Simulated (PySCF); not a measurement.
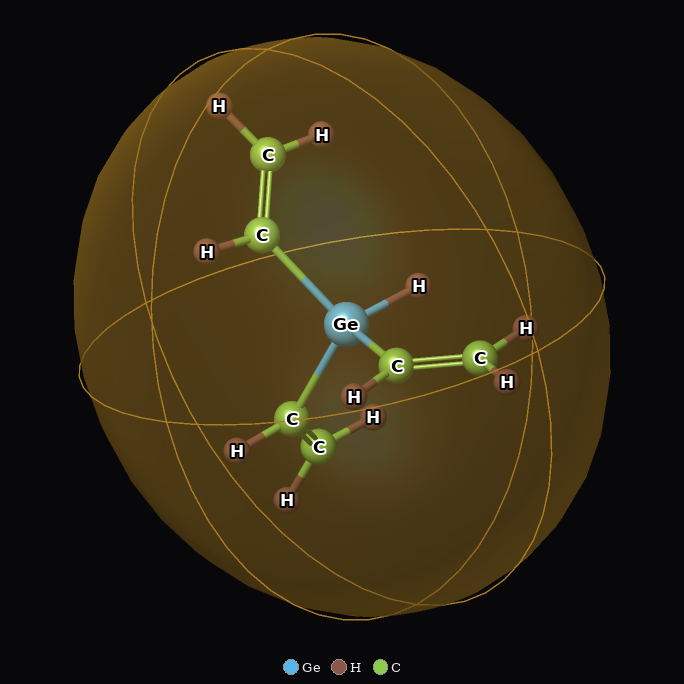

The ellipsoid shows the static dipole polarisability: its half-axes are proportional to the principal values. The computed structure is the end point of a PBE0-D3(BJ)/def2-SVP optimisation. No frequency run is at hand to confirm it as a minimum. Level of theory: PBE0/def2-SVPD (PySCF 2.14.0).

How large and how anisotropic is the polarisability?

Principal values 91.3, 112.3, 112.9 bohr³; mean 105.5 bohr³ (15.64 Å³); anisotropy 21.3 bohr³, so the longest axis is 1.24 times the shortest.

The TDDFT PBE0/def2-SVPD run behind this (17 atoms in its input) took 3 min of wall time on one thread of Intel Xeon at 2.5 GHz, with a peak memory of 1 GiB. The host was shared with other jobs, which can slow a run.
